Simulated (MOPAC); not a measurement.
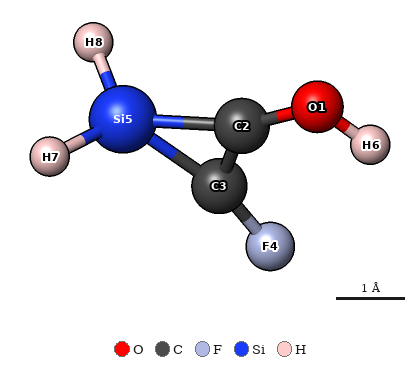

Figure 1. The structure as given in the input (ball-and-stick view, seen at a tilt; atoms are numbered from 1 in the order of the input). Bond lengths as drawn: C–C 1.38 Å, C–F 1.32 Å, C–O 1.34 Å, C–Si 1.80 to 1.85 Å, H–O 1.01 Å and H–Si 1.46 Å.

Frequency calculation of C$_{2}$H$_{3}$FOSi (part 1 of 2)

C$_{2}$H$_{3}$FOSi, computed with PM6, closed shell, COSMO solvent dmso (MOPAC 23.2.5).

The geometry was optimised with PM6.

**What the program printed**
```
MOPAC v23.2.5
PM6 CALCULATION RESULTS

 *  PM6        - The PM6 Hamiltonian to be used
 *  EPS=46.8   - USE COSMO IMPLICIT SOLVATION MODEL
 *  PRECISE    - TIGHTER CRITERIA TO BE USED
 *  FORCE      - FORCE CALCULATION SPECIFIED
 *  THREADS=1  - MULTI-THREADING NOT USED
 *  AUX        - OUTPUT AUXILIARY INFORMATION
 *  THERMO     - THERMODYNAMIC QUANTITIES TO BE CALCULATED
PM6 FORCE PRECISE EPS=46.8 THERMO AUX(PRECISION=6) THREADS=1
 C2H3FOSi

   ATOM   CHEMICAL          X               Y               Z
  NUMBER   SYMBOL      (ANGSTROMS)     (ANGSTROMS)     (ANGSTROMS)

     1       O         -0.82735000  *   1.38615300  *   1.08596800  *
     2       C         -0.31779300  *   0.35286400  *   0.40485000  *
     3       C          0.51801600  *   0.22583400  *  -0.68648700  *
     4       F          1.09751800  *   1.16323300  *  -1.41387800  *
     5      Si          0.02002900  *  -1.39259500  *  -0.08876300  *
     6       H         -0.53994200  *   2.27750500  *   0.71587700  *
     7       H          0.93418200  *  -2.24041000  *   0.66920300  *
     8       H         -1.03073200  *  -2.16852600  *  -0.73867800  *

          CARTESIAN COORDINATES

    NO.       ATOM           X           Y           Z

     1         O         -0.8274      1.3862      1.0860
     2         C         -0.3178      0.3529      0.4049
     3         C          0.5180      0.2258     -0.6865
     4         F          1.0975      1.1632     -1.4139
     5        Si          0.0200     -1.3926     -0.0888
     6         H         -0.5399      2.2775      0.7159
     7         H          0.9342     -2.2404      0.6692
     8         H         -1.0307     -2.1685     -0.7387

           Empirical Formula: C2 H3 O F Si  =     8 atoms

      MOLECULAR POINT GROUP   :   Cs

      RHF CALCULATION, NO. OF DOUBLY OCCUPIED LEVELS = 14

          HEAT OF FORMATION =     -52.063864 KCALS/MOLE

          CARTESIAN COORDINATE DERIVATIVES

   NUMBER  ATOM         X            Y            Z

     1       O     -0.591475     0.277257    -0.200356
     2       C      0.622087     0.638459    -0.214407
     3       C     -0.644882    -0.078042     0.294890
     4       F      0.165968     0.143444     0.122016
     5      Si     -0.306187     0.159980     0.286711
     6       H     -0.078801    -0.237179    -0.154120
     7       H      0.903235    -0.264418    -0.378882
     8       H     -0.069946    -0.639501     0.244148

 DIPOLE           X         Y         Z       TOTAL
 POINT-CHG.     2.532    -3.016    -0.055     3.938
 HYBRID        -1.244     1.528     0.021     1.970
 SUM            1.288    -1.489    -0.034     1.969

          GRADIENT NORM =   1.91570

                              **** WARNING ****

           GRADIENT IS VERY LARGE FOR A THERMO CALCULATION
           RESULTS ARE LIKELY TO BE INACCURATE IF THERE ARE
           ANY LOW-LYING VIBRATIONS (LESS THAN ABOUT 400CM-1)
           GRADIENT NORM SHOULD BE LESS THAN ABOUT 1.0 FOR THERMO
           TO GIVE ACCURATE RESULTS

          TIME FOR SCF CALCULATION =    0.02

          TIME FOR DERIVATIVES     =    0.00

          MOLECULAR WEIGHT =   90.13

          ROTATIONAL CONSTANTS IN CM(-1)

          A =    0.16361517   B =    0.12956958   C =    0.07418093

           PRINCIPAL MOMENTS OF INERTIA IN UNITS OF 10**(-40)*GRAM-CM**2

          A =      171.0890   B =      216.0442   C =      377.3578

          ORIENTATION OF MOLECULE IN FORCE CALCULATION

    NO.       ATOM         X         Y         Z

     1          O      -1.9775   -0.3952    0.0038
     2          C      -0.6391   -0.3952    0.0038
     3          C       0.3326    0.5854    0.0038
     4          F       0.1997    1.8992    0.0113
     5         Si       1.0883   -1.0435   -0.0112
     6          H      -2.3679    0.5331   -0.0025
     7          H       1.7051   -1.6093    1.1840
     8          H       1.6180   -1.6402   -1.2326

    FIRST DERIVATIVES WILL BE USED IN THE CALCULATION OF SECOND DERIVATIVES

          ESTIMATED TIME TO COMPLETE CALCULATION =        1.50 SECONDS

    FOR POINT-GROUP Cs   THERE ARE   2 UNIQUE SYMMETRY FUNCTIONS.

 STEP:   1 TIME =     0.04 SECS, INTEGRAL =      0.04 TIME LEFT: 172799.95
 STEP:   2 TIME =     0.04 SECS, INTEGRAL =      0.08 TIME LEFT: 172799.91
 STEP:   3 TIME =     0.05 SECS, INTEGRAL =      0.12 TIME LEFT: 172799.86
 STEP:   4 TIME =     0.04 SECS, INTEGRAL =      0.16 TIME LEFT: 172799.82
 STEP:   5 TIME =     0.04 SECS, INTEGRAL =      0.20 TIME LEFT: 172799.78
 STEP:   6 TIME =     0.04 SECS, INTEGRAL =      0.24 TIME LEFT: 172799.74
 STEP:   7 TIME =     0.04 SECS, INTEGRAL =      0.28 TIME LEFT: 172799.70
 STEP:   8 TIME =     0.05 SECS, INTEGRAL =      0.33 TIME LEFT: 172799.66
 STEP:   9 TIME =     0.04 SECS, INTEGRAL =      0.37 TIME LEFT: 172799.62
 STEP:  10 TIME =     0.04 SECS, INTEGRAL =      0.41 TIME LEFT: 172799.58
 STEP:  11 TIME =     0.04 SECS, INTEGRAL =      0.45 TIME LEFT: 172799.54
 STEP:  12 TIME =     0.04 SECS, INTEGRAL =      0.48 TIME LEFT: 172799.50
 STEP:  13 TIME =     0.04 SECS, INTEGRAL =      0.52 TIME LEFT: 172799.46
 STEP:  14 TIME =     0.04 SECS, INTEGRAL =      0.56 TIME LEFT: 172799.42
 STEP:  15 TIME =     0.04 SECS, INTEGRAL =      0.60 TIME LEFT: 172799.38
 STEP:  16 TIME =     0.05 SECS, INTEGRAL =      0.65 TIME LEFT: 172799.34
 STEP:  17 TIME =     0.04 SECS, INTEGRAL =      0.69 TIME LEFT: 172799.30
 STEP:  18 TIME =     0.04 SECS, INTEGRAL =      0.73 TIME LEFT: 172799.26
 STEP:  19 TIME =     0.04 SECS, INTEGRAL =      0.77 TIME LEFT: 172799.22
 STEP:  20 TIME =     0.04 SECS, INTEGRAL =      0.80 TIME LEFT: 172799.18
 STEP:  21 TIME =     0.05 SECS, INTEGRAL =      0.85 TIME LEFT: 172799.13
 STEP:  22                       INTEGRAL =      0.85 TIME LEFT: 172799.13
 STEP:  23                       INTEGRAL =      0.85 TIME LEFT: 172799.13
 STEP:  24                       INTEGRAL =      0.85 TIME LEFT: 172799.13

(To convert to Hartree/Bohr^2, multiply by (10^(-21) x N x a0^2)/(4.184 x 627.51) =  0.0642)

           FORCE MATRIX IN MILLIDYNES/ANGSTROM

                  O  1       C  2       C  3       F  4      Si  5       H  6
 ------------------------------------------------------------------------------
     O    1   7.905470
     C    2   4.965595  13.699421
     C    3   1.265751   7.211703  15.258068
     F    4   0.105244   0.912537   6.778812   7.802012
    Si    5   0.558155   3.674281   4.106472   0.362308   9.266291
     H    6   2.975240   1.158306   0.142924   0.037283   0.110103   3.578774
     H    7   0.051970   0.107518   0.116238   0.023246   2.607292   0.011427
     H    8   0.049993   0.113185   0.112539   0.023899   2.606238   0.011555

                  H  7       H  8
 ------------------------------
     H    7   2.624636
     H    8   0.194905   2.624636

          HEAT OF FORMATION =     -52.063864 KCALS/MOLE

          ZERO POINT ENERGY      25.501 KCAL/MOL

           NORMAL COORDINATE ANALYSIS (Total motion = 1 Angstrom)

   Root No.       1         2         3         4         5         6         7         8

                 1 A'      1 A"      2 A"      2 A'      3 A"      4 A"      5 A"      3 A'

                 236.8     272.5     359.1     378.7     386.1     536.3     569.6     657.8

           1   -0.0396   -0.0001    0.0001    0.0853   -0.0001   -0.0002   -0.0000    0.0389
           2   -0.1837    0.0003   -0.0001   -0.0581    0.0004    0.0006    0.0002    0.0007
           3   -0.0011   -0.0511   -0.0027   -0.0009   -0.0561   -0.0510    0.0105   -0.0001
           4   -0.0431    0.0002    0.0001    0.0738    0.0000    0.0004   -0.0002    0.0066
           5    0.0305   -0.0008   -0.0002    0.0811   -0.0000   -0.0013    0.0004   -0.0372
           6    0.0004    0.0955    0.0269    0.0003    0.0060    0.1754   -0.0426   -0.0003
           7   -0.0441    0.0002    0.0002    0.0843    0.0000   -0.0002    0.0003    0.0166
           8    0.0378   -0.0006   -0.0007    0.0705   -0.0000    0.0006   -0.0008   -0.0183
           9    0.0004    0.0825    0.0953    0.0003    0.0043   -0.0889    0.1053   -0.0002
          10    0.1758   -0.0002   -0.0002   -0.0647   -0.0001    0.0003    0.0002    0.0037
          11    0.0593    0.0002    0.0004    0.0673    0.0001   -0.0002    0.0001   -0.0454
          12   -0.0001   -0.0297   -0.0501    0.0008   -0.0123    0.0252   -0.0154   -0.0004
          13   -0.0483    0.0000   -0.0000   -0.0613    0.0000   -0.0002   -0.0002   -0.0128
          14    0.0412    0.0001    0.0002   -0.0640   -0.0001    0.0002    0.0001    0.0656
          15    0.0004   -0.0126   -0.0178   -0.0002    0.0105   -0.0356   -0.0352    0.0006
          16   -0.2001   -0.0003    0.0001   -0.0282    0.0018    0.0001    0.0001    0.0476
          17   -0.2507    0.0010   -0.0005   -0.1069   -0.0056    0.0003    0.0001    0.0095
          18   -0.0013   -0.1440    0.0519   -0.0012    0.7426   -0.0017    0.0228   -0.0001
          19   -0.0494    0.2609   -0.2640   -0.1411    0.0784   -0.2375   -0.0868   -0.3267
          20    0.0431    0.0361   -0.2696   -0.1300    0.0246    0.1337    0.3328   -0.1659
          21    0.0024   -0.1268   -0.0143    0.0100   -0.0175    0.1502    0.1706    0.0429
          22   -0.0498   -0.2613    0.2639   -0.1414   -0.0785    0.2379    0.0871   -0.3269
          23    0.0430   -0.0340    0.2699   -0.1302   -0.0243   -0.1362   -0.3358   -0.1652
          24   -0.0017   -0.1261   -0.0115   -0.0111   -0.0175    0.1470    0.1651   -0.0438

   Root No.       9        10        11        12        13        14        15        16

                 4 A'      5 A'      6 A'      7 A'      8 A'      9 A'     10 A'     11 A'

                 672.9     715.9     935.1    1026.2    1228.7    1365.2    1735.6    2135.9

           1   -0.0630   -0.0645   -0.0161   -0.1539   -0.0436   -0.0685    0.0504    0.0013
           2   -0.0011   -0.0230   -0.0004   -0.0332   -0.0475    0.0459   -0.0047   -0.0002
           3    0.0002   -0.0001    0.0005    0.0002   -0.0002    0.0002    0.0003   -0.0007
           4   -0.0274   -0.0491    0.0090    0.0456    0.0717    0.1664   -0.2431   -0.0059
           5    0.0359    0.1776    0.0034   -0.1180    0.0896   -0.0615   -0.1166   -0.0008
           6    0.0003    0.0014    0.0002   -0.0009    0.0005   -0.0010   -0.0001   -0.0003
           7   -0.0348    0.1553    0.0016    0.1870   -0.0699   -0.0297    0.0897    0.0002
           8    0.0102   -0.0343   -0.0043   -0.0011    0.0786    0.1184    0.3159    0.0071
           9    0.0002   -0.0006   -0.0002   -0.0005    0.0008    0.0010    0.0020    0.0003
          10   -0.0052   -0.0240   -0.0005   -0.0110    0.0077    0.0090    0.0075   -0.0000
          11    0.0458   -0.1113    0.0077    0.0667   -0.0720   -0.0575   -0.0740   -0.0011
          12    0.0004   -0.0005   -0.0003    0.0003   -0.0005   -0.0003   -0.0008    0.0004
          13    0.0805    0.0156    0.0206   -0.0150    0.0004   -0.0088    0.0285    0.0156
          14   -0.0297    0.0284   -0.0261    0.0194   -0.0040   -0.0017   -0.0338   -0.0150
          15   -0.0005    0.0000   -0.0003    0.0003   -0.0001    0.0001   -0.0004   -0.0001
          16   -0.0924   -0.2984    0.0074    0.2946    0.5223   -0.4526    0.0452    0.0046
          17   -0.0211   -0.1276    0.0056    0.1916    0.2692   -0.2548    0.0513   -0.0043
          18    0.0001   -0.0002    0.0004    0.0007    0.0009   -0.0011    0.0007   -0.0007
          19   -0.1564    0.0376   -0.2211    0.0011   -0.0039   -0.0065    0.0249   -0.1967
          20   -0.2728    0.0446    0.2944   -0.0213   -0.0251   -0.0111   -0.0074    0.1873
          21    0.0076   -0.0048    0.2753   -0.0368   -0.0044   -0.0092    0.0778   -0.3910
          22   -0.1564    0.0377   -0.2228    0.0012   -0.0039   -0.0061    0.0240   -0.1957
          23   -0.2725    0.0450    0.2981   -0.0222   -0.0251   -0.0111   -0.0065    0.1834
          24   -0.0111    0.0048   -0.2699    0.0368    0.0039    0.0093   -0.0785    0.3984

   Root No.      17        18

                 6 A"     12 A'

                2142.4    2483.8

           1    0.0000    0.0194
           2   -0.0002   -0.0433
           3   -0.0004   -0.0004
           4    0.0001    0.0172
           5   -0.0001   -0.0077
           6   -0.0004   -0.0001
           7   -0.0001   -0.0040
           8    0.0000    0.0012
           9   -0.0001   -0.0000
          10   -0.0002    0.0002
          11    0.0000   -0.0004
          12    0.0003   -0.0002
          13   -0.0000    0.0001
          14    0.0004   -0.0009
          15   -0.0283    0.0001
          16   -0.0001   -0.4650
          17   -0.0002    0.7889
          18   -0.0002    0.0069
          19    0.2022   -0.0034
          20   -0.1934    0.0039
          21    0.3987   -0.0034
          22   -0.1983   -0.0033
          23    0.1862    0.0036
          24    0.3991    0.0040

           MASS-WEIGHTED COORDINATE ANALYSIS (NORMAL COORDINATES)

   Root No.       1         2         3         4         5         6         7         8

                 1 A'      1 A"      2 A"      2 A'      3 A"      4 A"      5 A"      3 A'

                 236.8     272.5     359.1     378.7     386.1     536.3     569.6     657.8

           1   -0.1285   -0.0007    0.0003    0.3531   -0.0006   -0.0008   -0.0002    0.2221
           2   -0.5963    0.0020   -0.0005   -0.2406    0.0020    0.0027    0.0011    0.0042
           3   -0.0037   -0.3058   -0.0156   -0.0038   -0.2836   -0.2357    0.0597   -0.0008
           4   -0.1212    0.0012    0.0006    0.2649    0.0001    0.0015   -0.0008    0.0329
           5    0.0857   -0.0039   -0.0010    0.2909   -0.0002   -0.0051    0.0021   -0.1844
           6    0.0012    0.4947    0.1368    0.0012    0.0263    0.7025   -0.2099   -0.0015
           7   -0.1241    0.0009    0.0012    0.3026    0.0001   -0.0006    0.0017    0.0822
           8    0.1064   -0.0032   -0.0034    0.2529   -0.0001    0.0025   -0.0042   -0.0905
           9    0.0010    0.4276    0.4847    0.0012    0.0188   -0.3560    0.5193   -0.0009
          10    0.6217   -0.0011   -0.0014   -0.2918   -0.0003    0.0013    0.0014    0.0229
          11    0.2097    0.0014    0.0027    0.3035    0.0006   -0.0011    0.0005   -0.2825
          12   -0.0004   -0.1937   -0.3204    0.0037   -0.0679    0.1268   -0.0957   -0.0022
          13   -0.2077    0.0003   -0.0003   -0.3365    0.0002   -0.0012   -0.0017   -0.0972
          14    0.1773    0.0012    0.0012   -0.3513   -0.0005    0.0010    0.0009    0.4963
          15    0.0017   -0.1002   -0.1384   -0.0014    0.0704   -0.2180   -0.2656    0.0042
          16   -0.1630   -0.0005    0.0001   -0.0293    0.0022    0.0001    0.0002    0.0682
          17   -0.2042    0.0015   -0.0008   -0.1111   -0.0071    0.0003    0.0002    0.0137
          18   -0.0011   -0.2162    0.0765   -0.0013    0.9414   -0.0019    0.0325   -0.0002
          19   -0.0402    0.3915   -0.3887   -0.1466    0.0994   -0.2755   -0.1239   -0.4685
          20    0.0351    0.0541   -0.3971   -0.1351    0.0312    0.1551    0.4754   -0.2379
          21    0.0019   -0.1904   -0.0210    0.0104   -0.0222    0.1743    0.2437    0.0616
          22   -0.0406   -0.3921    0.3886   -0.1469   -0.0995    0.2760    0.1244   -0.4687
          23    0.0350   -0.0510    0.3974   -0.1354   -0.0309   -0.1581   -0.4797   -0.2369
          24   -0.0014   -0.1893   -0.0169   -0.0115   -0.0222    0.1706    0.2359   -0.0628

   Root No.       9        10        11        12        13        14        15        16

                 4 A'      5 A'      6 A'      7 A'      8 A'      9 A'     10 A'     11 A'

                 672.9     715.9     935.1    1026.2    1228.7    1365.2    1735.6    2135.9

           1   -0.3369   -0.2381   -0.0943   -0.5528   -0.1940   -0.2734    0.1305    0.0078
           2   -0.0057   -0.0848   -0.0022   -0.1192   -0.2114    0.1832   -0.0121   -0.0010
           3    0.0008   -0.0004    0.0028    0.0008   -0.0010    0.0009    0.0007   -0.0041
           4   -0.1268   -0.1570    0.0459    0.1418    0.2765    0.5753   -0.5453   -0.0294
           5    0.1662    0.5677    0.0175   -0.3672    0.3458   -0.2126   -0.2616   -0.0038
           6    0.0015    0.0045    0.0010   -0.0029    0.0019   -0.0033   -0.0003   -0.0014
           7   -0.1611    0.4964    0.0082    0.5817   -0.2698   -0.1028    0.2011    0.0008
           8    0.0472   -0.1096   -0.0221   -0.0033    0.3031    0.4093    0.7085    0.0355
           9    0.0008   -0.0018   -0.0010   -0.0016    0.0030    0.0036    0.0046    0.0013
          10   -0.0302   -0.0963   -0.0031   -0.0430    0.0376    0.0392    0.0211   -0.0000
          11    0.2669   -0.4473    0.0491    0.2609   -0.3494   -0.2500   -0.2087   -0.0072
          12    0.0025   -0.0021   -0.0020    0.0012   -0.0024   -0.0014   -0.0022    0.0025
          13    0.5704    0.0761    0.1603   -0.0713    0.0023   -0.0466    0.0976    0.1198
          14   -0.2108    0.1390   -0.2027    0.0924   -0.0238   -0.0087   -0.1161   -0.1152
          15   -0.0034    0.0002   -0.0020    0.0013   -0.0006    0.0005   -0.0015   -0.0008
          16   -0.1240   -0.2763    0.0110    0.2656    0.5837   -0.4532    0.0294    0.0067
          17   -0.0283   -0.1182    0.0083    0.1727    0.3008   -0.2552    0.0333   -0.0062
          18    0.0002   -0.0002    0.0005    0.0007    0.0010   -0.0011    0.0005   -0.0010
          19   -0.2100    0.0348   -0.3259    0.0010   -0.0043   -0.0065    0.0162   -0.2865
          20   -0.3662    0.0413    0.4340   -0.0192   -0.0281   -0.0111   -0.0048    0.2729
          21    0.0102   -0.0044    0.4059   -0.0332   -0.0049   -0.0092    0.0506   -0.5694
          22   -0.2100    0.0349   -0.3285    0.0011   -0.0043   -0.0061    0.0156   -0.2850
          23   -0.3658    0.0417    0.4394   -0.0200   -0.0280   -0.0111   -0.0042    0.2671
          24   -0.0149    0.0045   -0.3979    0.0331    0.0043    0.0093   -0.0510    0.5803

   Root No.      17        18

                 6 A"     12 A'

                2142.4    2483.8

           1    0.0002    0.0824
           2   -0.0012   -0.1838
           3   -0.0025   -0.0019
           4    0.0003    0.0632
           5   -0.0003   -0.0285
           6   -0.0020   -0.0004
           7   -0.0003   -0.0146
           8    0.0000    0.0043
           9   -0.0005   -0.0001
          10   -0.0013    0.0010
          11    0.0002   -0.0019
          12    0.0017   -0.0008
          13   -0.0001    0.0005
          14    0.0030   -0.0048
          15   -0.2131    0.0008
          16   -0.0001   -0.4960
          17   -0.0003    0.8415
          18   -0.0003    0.0073
          19    0.2880   -0.0037
          20   -0.2754    0.0042
          21    0.5679   -0.0037
          22   -0.2824   -0.0035
          23    0.2652    0.0039
          24    0.5685    0.0043

          DESCRIPTION OF VIBRATIONS

 VIBRATION          1    1A'         ATOM PAIR     ENERGY CONTRIBUTION    RADIAL
 FREQUENCY           236.81         O 1 -- C 2         +37.1% (173.1%)      0.0%
 TRANSITION DIPOLE   0.8057         C 2 -- C 3         +11.6% ( 96.9%)     36.9%
 TRAVEL (Ang.)       0.2195         C 3 -- F 4         +10.9% ( 93.8%)      0.1%
 REDUCED MASS        5.9119         C 3 -- Si5          +9.2% ( 86.3%)     82.4%
 EFFECTIVE MASS     40.9539
 FORCE CONSTANT      0.1953

 VIBRATION          2    1A"         ATOM PAIR     ENERGY CONTRIBUTION    RADIAL
 FREQUENCY           272.52         O 1 -- C 2         +18.4% ( 94.5%)      0.0%
 TRANSITION DIPOLE   0.2388         Si5 -- H 8         +17.2% ( 91.3%)      1.3%
 TRAVEL (Ang.)       0.4254         Si5 -- H 7         +17.2% ( 91.3%)      3.1%
 REDUCED MASS        1.3674         C 2 -- Si5         +13.5% ( 81.0%)      0.0%
 EFFECTIVE MASS     11.3620         C 3 -- F 4         +11.3% ( 74.1%)      0.0%
 FORCE CONSTANT      0.0598         C 2 -- C 3         +10.8% ( 72.3%)      0.0%

 VIBRATION          3    2A"         ATOM PAIR     ENERGY CONTRIBUTION    RADIAL
 FREQUENCY           359.09         Si5 -- H 7         +26.8% ( 82.8%)      2.3%
 TRANSITION DIPOLE   0.2297         Si5 -- H 8         +26.8% ( 82.8%)      4.7%
 TRAVEL (Ang.)       0.4188         C 3 -- F 4         +17.9% ( 67.7%)      0.0%
 REDUCED MASS        1.0704         C 3 -- Si5         +14.7% ( 61.4%)      0.0%
 EFFECTIVE MASS      7.0585
 FORCE CONSTANT      0.0813
```

Run time: the MOPAC run behind this (8 atoms in its input) took 0.89 s (wall time) on one thread of Arm Neoverse N1. The command was `mopac calc.mop`. The host was shared with other jobs, which can slow a run.
